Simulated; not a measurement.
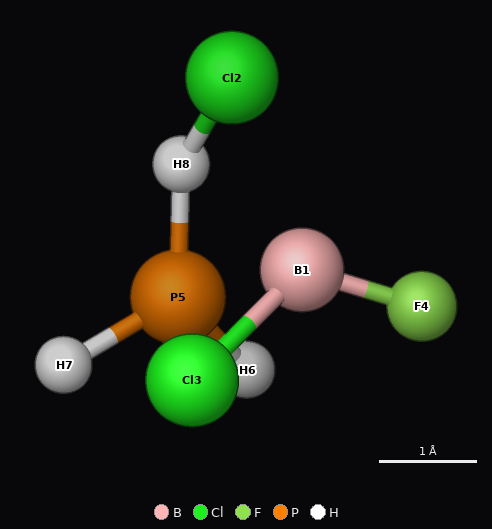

Figure 1. The input geometry (ball-and-stick view, seen at a tilt; atoms are numbered from 1 in the order of the input).

**Run report: BPH3Cl2F, geometry relaxation**

- system: BPH3Cl2F
- method: RHF/6-31G*

The input holds or restrains some coordinates. It belongs to a series of runs on one base structure; here: pulled along the bonds that form and break, towards end B. Figures and captions count atoms from 1; the log counts them from 0 in places.

**The program's output**
```
The last accepted step is kept in [file] (removed where the run ends without a failure and the disk answers)
Engine: dft, aarch64-unknown-linux-gnu
Functional definition: HF
  exchange = exact_x
  correlation = 0
954 factors; integrals over basis functions are off by at most 6.8e-4 eV
mean field evaluation 1: about -37697.3663 eV, gradient 3.0e1 eV
mean field evaluation 2: about -37697.4662 eV, gradient 3.0e1 eV
mean field evaluation 4: about -37699.9752 eV, gradient 2.9e0 eV
mean field evaluation 8: about -37700.0238 eV, gradient 3.0e-1 eV
mean field -37700.02464452 eV, -1385.4503516917 hartree, gradient 3.7e-5 eV, S^2 0.000000; 0 other end points of the search recorded, 0 dependent functions left out
the calculation of the forces begins
reference -37700.02464452 eV, -1385.4503516917 hartree; 33, 33 occupied and 60, 60 virtual orbitals, 954 factors
relax step   1: F+E_penalty+E_count = -37700.02464452 eV  Δ(F+E_penalty+E_count) = +0.000e0 eV  max|allowed force component| = 8.573e0 eV/Å  E_restraint = 34.65305928 eV  max|allowed force component, restraints' pulls added| = 3.773e1 eV/Å  Δτ_max = 0.0000 Å  (38 SCF iters, accepted)
  distance B 0 - P 4 = 2.2100 Å
  distance H 7 - Cl 1 = 1.3417 Å
  distance B 0 - Cl 1 = 2.2100 Å
  distance H 7 - P 4 = 1.3965 Å
these checks for a lower state are left out or cut short: starts, cluster_reference, orbital_swaps, neighbouring_geometries, increment
954 factors; integrals over basis functions are off by at most 7.5e-4 eV
mean field evaluation 16: about -37701.7645 eV, gradient 1.8e-2 eV
mean field -37701.88008912 eV, -1385.5185380230 hartree, gradient 2.3e-5 eV, S^2 0.000000; 0 other end points of the search recorded, 0 dependent functions left out
[... from here on the field's lines of each further geometry are left out, up to the last ...]
relax step   2: F+E_penalty+E_count = -37701.88008912 eV  Δ(F+E_penalty+E_count) = -1.855e0 eV  max|allowed force component| = 5.304e0 eV/Å  E_restraint = 16.72088091 eV  max|allowed force component, restraints' pulls added| = 2.263e1 eV/Å  Δτ_max = 0.1960 Å  (38 SCF iters, accepted)
relax step   3: F+E_penalty+E_count = -37702.73159218 eV  Δ(F+E_penalty+E_count) = -8.515e-1 eV  max|allowed force component| = 4.511e0 eV/Å  E_restraint = 5.91684187 eV  max|allowed force component, restraints' pulls added| = 1.436e1 eV/Å  Δτ_max = 0.1947 Å  (39 SCF iters, accepted)
relax step   4: F+E_penalty+E_count = -37703.54021830 eV  Δ(F+E_penalty+E_count) = -8.086e-1 eV  max|allowed force component| = 2.710e0 eV/Å  E_restraint = 0.98507309 eV  max|allowed force component, restraints' pulls added| = 6.104e0 eV/Å  Δτ_max = 0.1947 Å  (32 SCF iters, accepted)
relax step   5: F+E_penalty+E_count = -37704.25893804 eV  Δ(F+E_penalty+E_count) = -7.187e-1 eV  max|allowed force component| = 2.215e0 eV/Å  E_restraint = 0.05662198 eV  max|allowed force component, restraints' pulls added| = 2.027e0 eV/Å  Δτ_max = 0.1945 Å  (32 SCF iters, accepted)
relax step   6: F+E_penalty+E_count = -37704.80443024 eV  Δ(F+E_penalty+E_count) = -5.455e-1 eV  max|allowed force component| = 1.808e0 eV/Å  E_restraint = 0.03610381 eV  max|allowed force component, restraints' pulls added| = 1.225e0 eV/Å  Δτ_max = 0.1949 Å  (31 SCF iters, accepted)
relax step   7: F+E_penalty+E_count = -37705.01777779 eV  Δ(F+E_penalty+E_count) = -2.133e-1 eV  max|allowed force component| = 1.749e0 eV/Å  E_restraint = 0.03380088 eV  max|allowed force component, restraints' pulls added| = 7.513e-1 eV/Å  Δτ_max = 0.2000 Å  (33 SCF iters, accepted)
relax step   8: F+E_penalty+E_count = -37704.94646703 eV  Δ(F+E_penalty+E_count) = +7.131e-2 eV  max|allowed force component| = 2.426e0 eV/Å  E_restraint = 0.01995888 eV  max|allowed force component, restraints' pulls added| = 1.871e0 eV/Å  Δτ_max = 0.1933 Å  (37 SCF iters, rejected (line search))
relax step   9: F+E_penalty+E_count = -37705.13625273 eV  Δ(F+E_penalty+E_count) = -1.185e-1 eV  max|allowed force component| = 1.695e0 eV/Å  E_restraint = 0.03874517 eV  max|allowed force component, restraints' pulls added| = 4.582e-1 eV/Å  Δτ_max = 0.0964 Å  (33 SCF iters, accepted)
relax step  10: F+E_penalty+E_count = -37705.18466105 eV  Δ(F+E_penalty+E_count) = -4.841e-2 eV  max|allowed force component| = 1.677e0 eV/Å  E_restraint = 0.03735651 eV  max|allowed force component, restraints' pulls added| = 2.837e-1 eV/Å  Δτ_max = 0.0999 Å  (33 SCF iters, accepted)
relax step  11: F+E_penalty+E_count = -37705.19021649 eV  Δ(F+E_penalty+E_count) = -5.555e-3 eV  max|allowed force component| = 1.666e0 eV/Å  E_restraint = 0.03766494 eV  max|allowed force component, restraints' pulls added| = 2.512e-1 eV/Å  Δτ_max = 0.0185 Å  (34 SCF iters, accepted)
relax step  12: F+E_penalty+E_count = -37705.19290650 eV  Δ(F+E_penalty+E_count) = -2.690e-3 eV  max|allowed force component| = 1.694e0 eV/Å  E_restraint = 0.03811916 eV  max|allowed force component, restraints' pulls added| = 2.800e-1 eV/Å  Δτ_max = 0.0816 Å  (33 SCF iters, accepted)
the calculation of the forces begins
reference -37705.20583367 eV, -1385.6407568810 hartree; 33, 33 occupied and 60, 60 virtual orbitals, 954 factors
relax step  13: F+E_penalty+E_count = -37705.20583367 eV  Δ(F+E_penalty+E_count) = -1.293e-2 eV  max|allowed force component| = 1.587e0 eV/Å  E_restraint = 0.04357873 eV  max|allowed force component, restraints' pulls added| = 5.541e-2 eV/Å  Δτ_max = 0.0626 Å  (33 SCF iters, accepted)
```

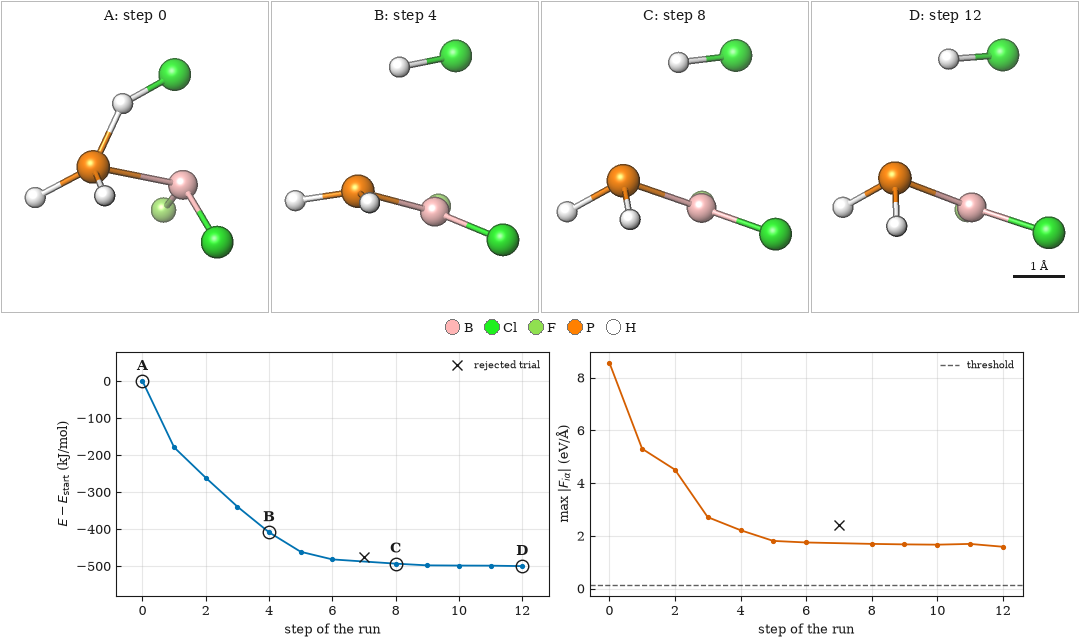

Figure 2. Frames of the restrained relaxation (ball-and-stick view, seen at a tilt) above the curves, on which the letters mark them (the first geometry is step 0 here and step 1 in the log).

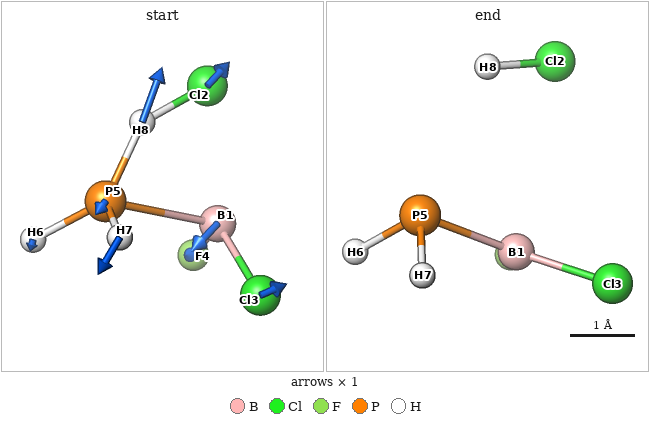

Figure 3. Before (left) and after (right) the restrained relaxation, at one scale (ball-and-stick view, seen at a tilt). The blue arrows give the displacements, at true length. After 12 geometry steps the energy has fallen by 499.9 kJ/mol. Largest force component: 8.6 eV/Å at the start, 1.6 eV/Å at the end. The line search rejected the trial step at point 7 (counted from 0) and went back. The atom that moves furthest after the best rigid fit is H8 (0.94 Å). Largest moves by element: H 0.94 Å, B 0.72 Å, Cl 0.59 Å, P 0.31 Å, F 0.27 Å. Distances before and after: P5–H8 1.397 → 2.628 Å, B1–P5 2.210 → 1.923 Å, B1–Cl3 1.860 → 1.763 Å, Cl2–H8 1.342 → 1.320 Å. Bonds break: P5–H8 (1.40 → 2.63 Å). Among the angles that change: Cl3–B1–P5 88.6° → 122.3°, H6–P5–H7 109.4° → 98.1°, B1–P5–H6 109.5° → 99.1°. (Atoms are counted from 1 in the order of the input.)

```
  distance B 0 - P 4 = 1.9229 Å
  distance H 7 - Cl 1 = 1.3199 Å
  distance B 0 - Cl 1 = 3.0732 Å
  distance H 7 - P 4 = 2.6276 Å
954 factors; integrals over basis functions are off by at most 7.8e-4 eV
mean field -37705.20583367 eV, -1385.6407568810 hartree, gradient 1.5e-5 eV, S^2 0.000000; 1 other end points of the search recorded, 0 dependent functions left out
the calculation of the forces begins
reference -37705.20583367 eV, -1385.6407568810 hartree; 33, 33 occupied and 60, 60 virtual orbitals, 954 factors
Total energy: -37705.20583367 eV, -1385.6407568810 hartree
Atom 0 at     0.249624    -0.574154    -0.333566 Å, force    -0.042468     0.207928    -0.528834 eV/Å
Atom 1 at    -0.151239     0.464501     2.530857 Å, force     0.292639    -1.307825     0.522136 eV/Å
Atom 2 at     1.570123     0.494531    -0.806646 Å, force    -0.008791    -0.055410     0.007566 eV/Å
Atom 3 at    -0.971159    -0.184743    -0.583208 Å, force     0.014745     0.000208     0.000470 eV/Å
Atom 4 at     0.557654    -2.277300     0.504254 Å, force     0.142133    -0.491015    -0.057276 eV/Å
Atom 5 at    -0.456896    -3.014957    -0.116223 Å, force    -0.003624     0.030296    -0.006234 eV/Å
Atom 6 at     1.632714    -2.738534    -0.261468 Å, force    -0.010629     0.029183     0.019926 eV/Å
Atom 7 at     0.163178    -0.811943     2.649401 Å, force    -0.384005     1.586633     0.042246 eV/Å
Dipole moment:     0.050202    -0.535492    -0.054516 e Å
```

**Trajectory as extended XYZ (Å, eV, eV/Å), 13 frames, from step=1 to step=13**
```
8
Properties=species:S:1:pos:R:3:forces:R:3 step=1 energy=-37700.02464
B     0.0000    0.0000    0.0000    1.7442  -5.9874  -0.6094
Cl    0.0000    0.0000    2.2100   -1.7028   8.5730   2.0465
Cl    1.6108    0.0000   -0.9300   -0.5163   2.9126  -0.0341
F    -1.1431    0.0000   -0.6600    0.3254   1.7304   0.9052
P     0.4648   -2.0451    0.6969   -0.0138  -3.2424  -4.9735
H    -0.4250   -2.9678    0.0858    0.6703  -0.0838   0.4527
H     1.8009   -2.3734    0.3454   -0.9328  -0.2703  -0.0190
H     0.2856   -1.2563    1.8353    0.4258  -3.6321   2.2318
8
Properties=species:S:1:pos:R:3:forces:R:3 step=2 energy=-37701.88009
B     0.0272   -0.1215   -0.1173    1.3008  -5.3037  -1.4996
Cl   -0.0150    0.0803    2.3882   -0.4256   2.5954   0.8226
Cl    1.6239    0.0325   -0.9478   -0.2434   2.8587  -0.2375
F    -1.1531    0.0190   -0.6666    0.5688   1.4571   0.7462
P     0.4706   -2.0875    0.5194   -0.8742   1.1629   1.6485
H    -0.4313   -2.9886    0.0745   -0.2136  -1.1020  -0.8251
H     1.8054   -2.3840    0.3356   -0.1474  -0.5024  -0.9261
H     0.2663   -1.1928    1.9974    0.0348  -1.1659   0.2710
8
Properties=species:S:1:pos:R:3:forces:R:3 step=3 energy=-37702.73159
B     0.0536   -0.2424   -0.2400    0.5859  -4.5113  -1.6082
Cl   -0.0242    0.1288    2.5153   -0.0295   0.5054   0.6338
Cl    1.6287    0.0679   -0.9557    0.2858   2.8354  -0.4505
F    -1.1510    0.0356   -0.6626    0.7693   1.1077   0.6279
P     0.4708   -2.1118    0.3754   -0.6722   2.1313   2.4477
H    -0.4406   -3.0086    0.0555   -0.9012  -1.8310  -0.9795
H     1.8082   -2.3908    0.3178    0.1512  -0.6140  -0.9765
H     0.2485   -1.1213    2.1776   -0.1892   0.3764   0.3052
8
Properties=species:S:1:pos:R:3:forces:R:3 step=4 energy=-37703.54022
B     0.0739   -0.3620   -0.3483    0.0563  -2.7098  -1.4528
Cl   -0.0357    0.1845    2.5978    0.0462  -0.0149   0.5377
Cl    1.6395    0.1347   -0.9624    0.1853   2.2772  -0.2686
F    -1.1363    0.0568   -0.6459    1.1245   0.4542   0.4978
P     0.4679   -2.1385    0.2498   -0.4558   1.8490   1.6908
H    -0.4617   -3.0527    0.0363   -0.8277  -1.7888  -0.5019
H     1.8112   -2.4061    0.2944    0.0530  -0.6658  -0.7194
H     0.2352   -1.0592    2.3616   -0.1817   0.5989   0.2165
8
Properties=species:S:1:pos:R:3:forces:R:3 step=5 energy=-37704.25894
B     0.1062   -0.4645   -0.4591    0.0246  -0.1579  -0.7675
Cl   -0.0521    0.2795    2.5407    0.3991  -1.7163   0.6119
Cl    1.6455    0.3244   -0.9196   -0.7443   0.5201   0.0717
F    -1.0893    0.0890   -0.5888    1.2910  -0.4259   0.0022
P     0.4413   -2.1858    0.2239   -0.1418   1.0579   1.2842
H    -0.4751   -3.1613    0.0396   -0.2324  -0.9131  -0.5459
H     1.7859   -2.4862    0.2169   -0.0919  -0.5800  -0.6987
H     0.2315   -1.0377    2.5298   -0.5043   2.2153   0.0422
8
Properties=species:S:1:pos:R:3:forces:R:3 step=6 energy=-37704.80443
B     0.1658   -0.4779   -0.4276   -0.7839  -0.8221  -0.6594
Cl   -0.0538    0.3528    2.5381    0.2914  -1.3721   0.6683
Cl    1.5631    0.4088   -0.8908    0.8848   0.7765  -0.2275
F    -1.0159    0.0491   -0.6102    0.0166  -0.1729   0.0952
P     0.4244   -2.2063    0.3436    0.4462  -0.5002   1.2187
H    -0.4454   -3.2209   -0.0643    0.2555   0.3179  -0.5623
H     1.7499   -2.6004    0.0632   -0.7253  -0.0352  -0.4576
H     0.2059   -0.9478    2.6315   -0.3853   1.8081  -0.0754
8
Properties=species:S:1:pos:R:3:forces:R:3 step=7 energy=-37705.01778
B     0.1929   -0.5340   -0.3543   -0.4975  -0.2033  -0.5541
Cl   -0.0909    0.4792    2.5420    0.2538  -1.4913   0.4778
Cl    1.5668    0.3894   -0.8793    0.4572   0.4320  -0.1771
F    -0.9934    0.0127   -0.4149    0.0878  -0.2743  -0.1272
P     0.4711   -2.2769    0.3888    0.5393  -0.6479   0.7280
H    -0.4131   -3.2094   -0.1692    0.1941   0.3409  -0.3179
H     1.7513   -2.6700   -0.0748   -0.7513   0.0953  -0.1674
H     0.1093   -0.8336    2.5452   -0.2834   1.7487   0.1380
8
Properties=species:S:1:pos:R:3:forces:R:3 step=8 energy=-37704.94647 accepted=F
B     0.2346   -0.5520   -0.2381   -0.7186   0.6056  -2.1120
Cl   -0.0055    0.5345    2.6229   -0.1021  -2.2397   0.2830
Cl    1.5622    0.3871   -1.0011   -0.5394  -0.2566   0.6553
F    -1.0048   -0.1373   -0.5049    1.2109  -0.3173   0.6554
P     0.5180   -2.2924    0.5358    0.6027  -1.5469  -1.0851
H    -0.3792   -3.0708   -0.2953    0.4607   0.8043   0.6662
H     1.7130   -2.6930   -0.1976   -0.9805   0.5244   0.7835
H    -0.0443   -0.8186    2.6617    0.0662   2.4263   0.1535
8
Properties=species:S:1:pos:R:3:forces:R:3 step=9 energy=-37705.13625
B     0.2020   -0.5571   -0.3505   -0.3639   0.0038  -0.4083
Cl   -0.0819    0.4923    2.5315    0.2322  -1.4316   0.4995
Cl    1.5689    0.4270   -0.8215    0.1883   0.1989  -0.1361
F    -1.0029   -0.0624   -0.4746    0.1633  -0.1839  -0.1260
P     0.4830   -2.2857    0.4385    0.4096  -0.6119   0.2697
H    -0.4170   -3.1586   -0.1888    0.1186   0.2653  -0.1711
H     1.7095   -2.6842   -0.1311   -0.4582   0.0640  -0.0306
H     0.1324   -0.8140    2.5799   -0.2900   1.6953   0.1029
8
Properties=species:S:1:pos:R:3:forces:R:3 step=10 energy=-37705.18466
B     0.2243   -0.5735   -0.3351   -0.2570   0.0294  -0.3807
Cl   -0.1368    0.4904    2.5293    0.3753  -1.4208   0.4949
Cl    1.5679    0.4605   -0.7820    0.0835   0.1252  -0.1058
F    -0.9977   -0.1481   -0.5258    0.1637  -0.0253  -0.0962
P     0.5106   -2.2936    0.4721    0.2032  -0.5289   0.0441
H    -0.4505   -3.0703   -0.1922    0.1404   0.1089  -0.0348
H     1.6771   -2.7190   -0.1832   -0.2527   0.0348  -0.0127
H     0.1992   -0.7891    2.6003   -0.4565   1.6767   0.0912
8
Properties=species:S:1:pos:R:3:forces:R:3 step=11 energy=-37705.19022
B     0.2274   -0.5772   -0.3325   -0.2031   0.0764  -0.3934
Cl   -0.1389    0.4892    2.5296    0.3719  -1.4092   0.4947
Cl    1.5657    0.4658   -0.7803    0.0672   0.1024  -0.0960
F    -0.9957   -0.1617   -0.5348    0.1406  -0.0142  -0.0825
P     0.5173   -2.2942    0.4783    0.1637  -0.5029   0.0338
H    -0.4538   -3.0522   -0.1907    0.1229   0.0551  -0.0249
H     1.6720   -2.7237   -0.1916   -0.2071   0.0269  -0.0199
H     0.2001   -0.7886    2.6054   -0.4562   1.6655   0.0882
8
Properties=species:S:1:pos:R:3:forces:R:3 step=12 energy=-37705.19291
B     0.2391   -0.5656   -0.3096   -0.0290   0.0482  -0.8579
Cl   -0.1215    0.4771    2.5610    0.2698  -1.4402   0.4484
Cl    1.5697    0.4562   -0.8561   -0.0618   0.0216   0.1229
F    -0.9816   -0.1836   -0.5736    0.0457   0.0901   0.1179
P     0.5361   -2.2806    0.5050    0.1963  -0.5140   0.0695
H    -0.4404   -3.0183   -0.1734   -0.0093   0.0502  -0.0086
H     1.6525   -2.7101   -0.2224   -0.0679   0.0497   0.0374
H     0.1402   -0.8177    2.6526   -0.3438   1.6945   0.0703
8
Properties=species:S:1:pos:R:3:forces:R:3 step=13 energy=-37705.20583
B     0.2496   -0.5742   -0.3336   -0.0425   0.2079  -0.5288
Cl   -0.1512    0.4645    2.5309    0.2926  -1.3078   0.5221
Cl    1.5701    0.4945   -0.8066   -0.0088  -0.0554   0.0076
F    -0.9712   -0.1847   -0.5832    0.0147   0.0002   0.0005
P     0.5577   -2.2773    0.5043    0.1421  -0.4910  -0.0573
H    -0.4569   -3.0150   -0.1162   -0.0036   0.0303  -0.0062
H     1.6327   -2.7385   -0.2615   -0.0106   0.0292   0.0199
H     0.1632   -0.8119    2.6494   -0.3840   1.5866   0.0422
```

This output came from the following input.

**Input**
```yaml
crystal:
  periodic: [false, false, false]
  atoms:
    - { symbol: B, position_ang: [0.0, 0.0, 0.0] }
    - { symbol: Cl, position_ang: [0.0, 0.0, 2.21] }
    - { symbol: Cl, position_ang: [1.6108, 0.0, -0.93] }
    - { symbol: F, position_ang: [-1.1431, 0.0, -0.66] }
    - { symbol: P, position_ang: [0.4648, -2.0451, 0.6969] }
    - { symbol: H, position_ang: [-0.425, -2.9678, 0.0858] }
    - { symbol: H, position_ang: [1.8009, -2.3734, 0.3454] }
    - { symbol: H, position_ang: [0.2856, -1.2563, 1.8353] }
basis:
  gaussian: { orbitals: "6-31G*" }
hamiltonian:
  xc: hf
relax:
  f_tol: 0.15
  max_steps: 25
  restrain:
    - { distance: [0, 4], at: 1.91, k: 30.0 }
    - { distance: [7, 1], at: 1.37, k: 30.0 }
    - { distance: [0, 1], at: 3.06, k: 30.0 }
    - { distance: [7, 4], at: 2.62, k: 30.0 }
```

Run as:
```bash
dft run input.yaml --threads 1 --pin off --max-ram 2048MiB --backend cpu --events-out ev --progress --plain --runs-dir out
```

**Results in brief**

| quantity | value |
| --- | --- |
| outcome | converged under the restraints of the input |
| total energy | −37705.2058 eV |
| mean-field energy | −37705.2058 eV |
| largest force (length of the vector) at the end, held atoms and coordinates included | 1.633 eV/Å |
| hardware | 1 thread of Arm Neoverse V1, 24 GiB of memory available, shared host |
| wall time | 42 s |
| peak memory | 0.19 GiB |
